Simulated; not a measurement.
**CmAs: geometry relaxation (part 2 of 3)**

The same run, continued: CmAs (slab, 8 atoms in the cell); DFT PBE+U, scalar-relativistic, plane waves, PAW, Ueff = 4 eV on Cm f, spin-polarised; cutoff 420 eV, 6×6×1 k-mesh, Gaussian smearing of 0.1 eV, collinear spins. It belongs to a series of runs on one base structure; here: (1 0 0) slab, atoms relaxed.

Geometry of the input (Å; fractional positions):
```
4.2197  0.0000  0.0000
0.0000  4.2197  0.0000
0.0000  0.0000  23.9514
Cm 0.0000  0.0000  0.3131
As 0.5000  0.5000  0.3131
Cm 0.5000  0.5000  0.4377
As 0.0000  0.0000  0.4377
Cm 0.0000  0.0000  0.5623
As 0.5000  0.5000  0.5623
Cm 0.5000  0.5000  0.6869
As 0.0000  0.0000  0.6869
```

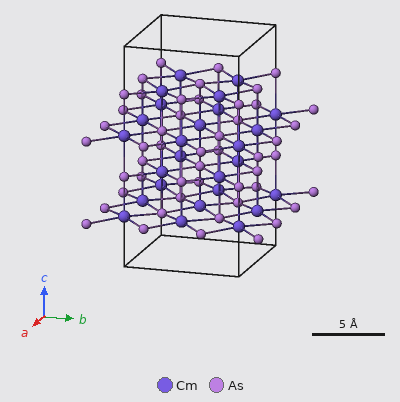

Fig. 1: The geometry at step 4 of the log (ball-and-stick view of the 2 × 2 repeat of the cell, with the vacuum cut short, seen slightly off an axis; bonded neighbours outside the cell are drawn too).

The program's output, continued
```
SCF iter   1: F=—  HF=-84209.936478 eV  |F-HF|=—  |Δ(HF+E_count)|=         —  Δρ=2.96e-5 (↑2.96e-5 ↓2.89e-5)  dr2=2.54e-5  dr2_m=1.13e-7  M=27.986 μB ∫|m|=29.200 μB  β_m=1.20  ethr=1.92e-8  p=-0.000 e·Å  D=-1.34e-4 V/Å  ΔV_dip=0.00 eV  dr2_dipole=8.45e-6  V_vac-E_F(+/−)=3.99/3.99 eV  ⟨swp⟩=1.0  Hψ=4680  notcnv=0
efield: sawtooth ramp at fractional position 0.9800 (handed on by an earlier solve), width 0.0400; the density the first Hamiltonian is built on has a dipole p = -0.000 e·Å; the dipole correction subtracts the counter field D = -1.34e-4 V/Å, which shifts the + side's vacuum level by +0.00 eV against the − side's; the planar-averaged density in the ramp window peaks in size at 7.8e-7 e/Å³
preconditioner: auto → Resta (q_TF=auto, 2.244 Å⁻¹)  ε∞=2.8  [insulator: Δε(μ)=0.101 eV  Ē_g=12.334 eV  σ=0.100 eV  W_gap=0.51  n_scr=88 (ndim 8)  ℏωp=16.5 eV  f_vac=0.473  D(μ)=0.52/eV (n_scr^D=2)  ε∞_Penn≈2.8  vacuum switching on, ρ_ref=1.1e-2 e/Å³]
spin=Collinear: Resta preconditioning applied to the charge; magnetization (m = ρ↑ − ρ↓) channel mixes plain (no charge-response kernel on spin).
SCF iter   2: F=—  HF=-84209.936482 eV  |F-HF|=—  |Δ(HF+E_count)|=   3.98e-6  Δρ=2.17e-5 (↑2.17e-5 ↓2.13e-5)  dr2=2.39e-5  dr2_m=2.69e-8  M=27.986 μB ∫|m|=29.200 μB  β_m=1.20  ethr=1.92e-8  p=0.000 e·Å  D=1.59e-4 V/Å  ΔV_dip=-0.00 eV  dr2_dipole=1.19e-5  V_vac-E_F(+/−)=3.99/3.99 eV  ⟨swp⟩=2.0  Hψ=1876  notcnv=0  κ⁻¹=1.0e0(r=1)
SCF iter   3: F=—  HF=-84209.936482 eV  |F-HF|=—  |Δ(HF+E_count)|=   1.20e-7  Δρ=1.83e-5 (↑1.80e-5 ↓1.83e-5)  dr2=6.46e-6  dr2_m=1.05e-9  M=27.986 μB ∫|m|=29.200 μB  β_m=1.20  ethr=1.81e-8  p=-0.000 e·Å  D=-1.15e-5 V/Å  ΔV_dip=0.00 eV  dr2_dipole=6.05e-8  V_vac-E_F(+/−)=3.99/3.99 eV  ⟨swp⟩=1.9  Hψ=1778  notcnv=0  κ⁻¹=5.0e-3(r=2)
SCF iter   4: F=—  HF=-84209.936487 eV  |F-HF|=—  |Δ(HF+E_count)|=   5.31e-6  Δρ=4.71e-6 (↑4.58e-6 ↓4.71e-6)  dr2=5.10e-7  dr2_m=2.07e-9  M=27.986 μB ∫|m|=29.200 μB  β_m=1.20  ethr=4.89e-9  p=0.000 e·Å  D=2.53e-7 V/Å  ΔV_dip=-0.00 eV  dr2_dipole=3.15e-11  V_vac-E_F(+/−)=3.99/3.99 eV  ⟨swp⟩=2.0  Hψ=2534  notcnv=0  κ⁻¹=2.9e-4(r=3)
SCF iter   5: F=—  HF=-84209.936487 eV  |F-HF|=—  |Δ(HF+E_count)|=   2.78e-7  Δρ=2.87e-6 (↑2.87e-6 ↓2.87e-6)  dr2=1.40e-7  dr2_m=1.67e-9  M=27.986 μB ∫|m|=29.200 μB  β_m=1.20  ethr=3.86e-10  p=-0.000 e·Å  D=-1.68e-7 V/Å  ΔV_dip=0.00 eV  dr2_dipole=2.03e-12  V_vac-E_F(+/−)=3.99/3.99 eV  ⟨swp⟩=2.0  Hψ=2050  notcnv=0  κ⁻¹=2.5e-4(r=4)
SCF iter   6: F=-84209.936487 eV  HF=-84209.936487 eV  |F-HF|=7.86e-10  |Δ(HF+E_count)|=   6.79e-8  Δρ=1.01e-6 (↑9.55e-7 ↓1.01e-6)  dr2=9.91e-9  dr2_m=1.18e-10  M=27.986 μB ∫|m|=29.200 μB  ethr=7.58e-11  p=-0.000 e·Å  D=-2.66e-7 V/Å  ΔV_dip=0.00 eV  dr2_dipole=2.39e-13  V_vac-E_F(+/−)=3.99/3.99 eV  ⟨swp⟩=11.2  Hψ=11365  notcnv=0
SCF 4 converged in 6 iterations: F = -84209.936487 eV  dr2 = 9.91e-9
relax step   4: F+E_penalty+E_count = -84209.93648724 eV  Δ(F+E_penalty+E_count) = -2.116e-5 eV  max|allowed force component| = 1.626e-2 eV/Å  Δτ_max = 0.0000 Å  (6 SCF iters, accepted)
```

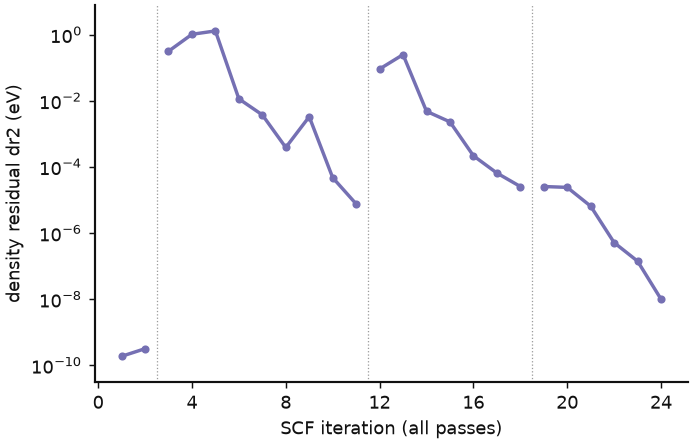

Fig. 2: Convergence of the self-consistent field: density residual dr2 against the SCF iteration. The dotted lines part the SCF passes of the relaxation: geometry steps, rejected trials and re-solves on a re-selected basis. The passes take 2, 9, 7 and 6 iterations.

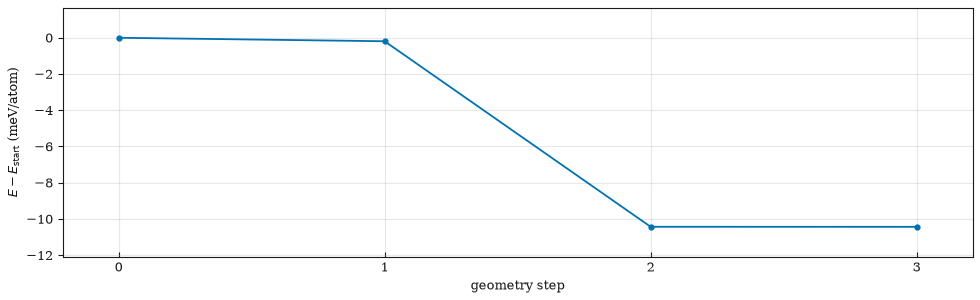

Fig. 3: Progress of the relaxation, step by step (the first geometry is step 0 here and step 1 in the log).

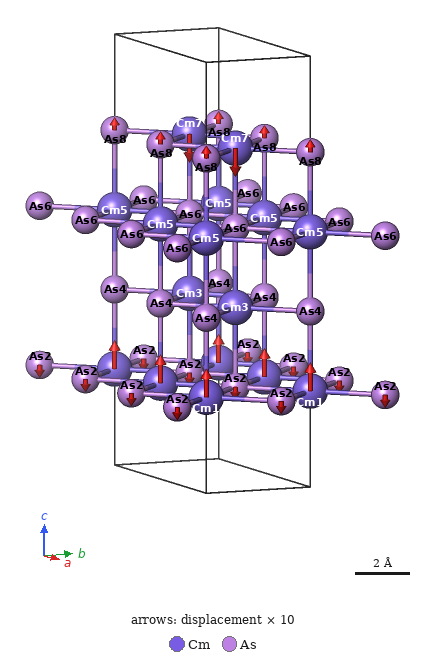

Fig. 4: The starting structure with the displacements as red arrows, magnified 10 times (ball-and-stick view of the 2 × 1 repeat of the cell, with the vacuum cut short, with bonded neighbours outside it, seen slightly off an axis). After 3 geometry steps the energy has fallen by 10.4 meV per atom. Largest force component: 0.63 eV/Å at the start, 0.016 eV/Å at the end. The largest moves, 0.11 Å, are those of Cm1 and Cm7. By element the largest moves are Cm 0.11 Å, As 0.05 Å. The cell stays as it was. Distances before and after: As6–Cm7 2.984 → 2.893 Å, As2–Cm3 2.984 → 3.018 Å, Cm1–As2 2.984 → 2.988 Å. Among the angles that change: As2–Cm1–As2 180.0° → 173.9°, Cm1–As2–Cm1 180.0° → 173.9°, As2–Cm1–As4 90.0° → 93.0°. (Atoms are counted from 1 in the order of the input.)

```
WARN: The output density's exchange-correlation potential varies sharply where the density is thin. Do not read a vacuum level from v_tot or v_xc, or from such a field of the output density. On a cell that repeats whose density bears no net charge and no dipole along the vacuum's axis use v_es (v_loc + v_h of the components); under efield.dipole_correction with no amplitude use v_es + v_field, which holds any external_charges[].barrier, or the levels of the report's work_function block, which leave it out; under a non-zero efield.amplitude the vacuum is tilted and has no level; on a cell that repeats and bears such a dipole with no correction it is tilted too, and efield.dipole_correction with no amplitude gives each side of its ramp a level where efield: is served; in a cell that repeats whose density bears a net charge (total_charge, or a fill off its count) it is curved and has none; of a slab under crystal.periodic whose density bears no net charge use v_es, which has a level on each side, short of where the two are joined; of another it falls or rises all the way out and has none; of a slab beside external_charges read slab_vacuum_level instead, which it has where they leave it neutral. The grid or the basis barely resolves most such structure, and the values can differ between equally converged runs; as a rule a tighter scf.convergence.dr2_threshold does not remove it. Where the density itself ripples (under the LDA too) a higher basis.ecutwfc lessens it. The files hold the spikes' plane waves up to the density's cutoff. Files: v_tot_of_output_density and the like, and their columns of v_z.tsv (output.write_potential); v_xc_of_output_density and the like, and their columns of v_comp_z.tsv (output.write_potential_components). Measured: with its Gaussian average of σ = 0.25 Å subtracted twice, the exchange-correlation potential is over 0.1 eV at 1136 of the grid points where the equally averaged density (valence and model cores) is under 1e-3 e/Å³, and 0.670 eV at the most among them, at an averaged density of 4.2e-8 e/Å³. The input density's (outcome.potential() and, of a run that writes arrays, v_tot and v_xc) is over 0.1 eV, so measured, at 103 points of its own thin density, 0.329 eV at the most. See output.write_potential in the manual, Limitations
SCF converged after 6 iterations
Stability not checked: this state was not tested for a lower state beside it, because the mixer in use, unlike msr1, does not test its closes by its own steps (another_mixer; see scf.mixing.algorithm and scf.lower_state_search)
Magnetization: 27.9859 μB (79.9930 up, 52.0070 down)
Absolute magnetization: 29.1859 μB (∫|ρ↑−ρ↓|, with the PAW one-centre terms)
Spin contamination: 0.1973 ħ² per cell (⟨S²⟩ above its minimum at these occupations)
Per-site moments (μB) at R_I (Å): [(6.821864952036256, 1.1933742150154307), (-0.1506197482706081, 1.2325468919050546), (6.844928324176502, 1.2293779428362925), (-0.11680827529833439, 1.1933742150154307), (6.844929583318278, 1.2293788538501322), (-0.11680819691559728, 1.1933753882754894), (6.82186626614354, 1.1933753882754894), (-0.1506196738481077, 1.2325469657900212)]
Free energy (F): -84209.936487 eV
Harris-Foulkes:  -84209.936487 eV  (|F-HF|=7.86e-10)
Internal energy: -84209.933895 eV  (E = F + TS)
E sigma→0 (E₀):  -84209.935191 eV
Entropy (-TS):   -0.002592 eV (-0.324 meV/atom)
Fermi energy:    4.272163 eV
Dipole field:    D = 0.000000 V/Å  (p = 0.000000 e·Å, saw-weighted, corrected)
Work function:   Φ+ = 3.9873 eV   Φ− = 3.9873 eV
Levels:          The Fermi level and band energies are counted from a zero that moves with the ramp; work functions are not
--- Per-component energies (eV) ---
  E_band       = -1967.631881
  E_kinetic    = 1834.304982
  E_local      = -108561.588176  (includes V_loc(G=0)·N_el)
  E_nonlocal   = 440.655454
  E_hartree    = 53220.315509
  E_xc         = -1021.201069
  E_vxc        = -1086.016118  (∫ρ·V_xc dr)
  E_hubbard    = 0.734741  (on-site DFT+U / exact-exchange correction)
  E_vhub       = -55.022300  (the Hubbard potential's part of the band-sum identity)
  E_paw        = -62963.036520  (= ΣΔE_a)
  E_vpaw       = -980.586744  (= ΣTr[D̂ρ^β])
  E_aug_tail   = 0.000035  (compensation charges beyond the density's cutoff)
  E_efield     = 0.000000  (sawtooth field / dipole correction)
  E_vefield    = 0.000000  (∫n·V_field dr)
  E_ewald      = 32839.881148
  E_smearing   = -0.002592  (= −TS)
  E_closure    = -0.000000  (closes the sum)
  Σ components = -84209.936487   (vs F -84209.936487, Δ=0.00e0)
--- Forces (eV/Å), atoms counted from 1 ---
  atom   1  Cm     0.00000000     0.00000000    -0.01059078
  atom   2  As    -0.00000000     0.00000000     0.00471712
  atom   3  Cm     0.00000000     0.00000000    -0.00459376
  atom   4  As     0.00000000     0.00000000     0.01626335
  atom   5  Cm     0.00000000     0.00000000     0.00459327
  atom   6  As     0.00000000     0.00000000    -0.01624159
  atom   7  Cm     0.00000000     0.00000000     0.01058511
  atom   8  As     0.00000000     0.00000000    -0.00473494
  max |Σ_I F_I| component: 2.20e-6 eV/Å
--- Band table (eV; the first three rows and the last of 20) ---
  k-point 0 ↑: bands = ["-47.8211", "-47.8211", "-47.6810", "-47.6782", "-30.1433", "-30.1431", "-30.1430", "-30.1428", "-30.1305", "-30.1303", "-30.1286", "-30.1286", "-30.1280", "-30.1280", "-29.8611", "-29.8611", "-29.8501", "-29.8501", "-29.8491", "-29.8491", "-29.8491", "-29.8491", "-29.8374", "-29.8374", "-17.8347", "-17.8313", "-17.6045", "-17.5998", "-17.5998", "-17.5939", "-17.5939", "-17.5289", "-17.5289", "-17.4977", "-17.4920", "-17.4920", "-6.4896", "-6.0066", "-5.5815", "-5.5578", "-1.1111", "-1.1107", "-1.0874", "-1.0874", "-1.0719", "-1.0719", "-1.0110", "-1.0053", "-0.9889", "-0.9889", "-0.9816", "-0.9816", "-0.9590", "-0.9551", "-0.9543", "-0.9403", "-0.9403", "-0.9155", "-0.9155", "-0.8879", "-0.8461", "-0.8351", "-0.8172", "-0.8124", "-0.8124", "-0.7744", "-0.7681", "-0.7681", "1.5692", "1.9466", "2.8727", "3.5886", "3.5898", "3.9730", "3.9730", "4.0315", "4.2043", "4.2043", "4.6297", "4.6297", "4.7266", "4.9681", "4.9681", "5.2141", "5.8277", "5.8513", "5.8513", "6.4034", "6.6256", "6.7187", "6.9812", "7.1746", "7.1746", "7.2078", "7.2694", "7.4865", "7.6574", "7.7640"]
  k-point 1 ↑: bands = ["-47.8207", "-47.8207", "-47.6805", "-47.6781", "-30.1436", "-30.1433", "-30.1431", "-30.1429", "-30.1304", "-30.1302", "-30.1286", "-30.1285", "-30.1281", "-30.1281", "-29.8612", "-29.8612", "-29.8504", "-29.8504", "-29.8491", "-29.8491", "-29.8491", "-29.8491", "-29.8372", "-29.8372", "-17.8327", "-17.8308", "-17.6607", "-17.6366", "-17.5904", "-17.5861", "-17.5781", "-17.5753", "-17.5234", "-17.5194", "-17.4905", "-17.4853", "-6.2737", "-5.8205", "-5.4231", "-5.3842", "-1.1104", "-1.1022", "-1.0771", "-1.0654", "-1.0592", "-1.0470", "-0.9998", "-0.9968", "-0.9929", "-0.9870", "-0.9637", "-0.9614", "-0.9551", "-0.9528", "-0.9450", "-0.9364", "-0.9303", "-0.9175", "-0.8979", "-0.8777", "-0.8397", "-0.8388", "-0.8163", "-0.8130", "-0.8128", "-0.7927", "-0.7767", "-0.7643", "1.4077", "1.6202", "2.5093", "2.5639", "2.9814", "3.1016", "3.3185", "3.4050", "3.4677", "3.5499", "3.8371", "3.9431", "4.8505", "5.1602", "5.5980", "5.7173", "5.9030", "5.9285", "6.0206", "6.7902", "6.8352", "7.5518", "7.6387", "7.7640", "8.2088", "8.2125", "8.4119", "8.5098", "8.6519", "8.6656"]
```

The PBE+U relaxation behind this (8 atoms in its input) took 41 s of wall time on 4 threads of Intel Xeon 6975P-C (Granite Rapids), with a peak memory of 1.7 GiB. Launch command: `dft run input.yaml --threads 4 --pin off --max-ram 10240MiB --backend cpu --events-out ev --progress --plain --runs-dir out`. The host was shared, so the time is rough. The program was a development build.
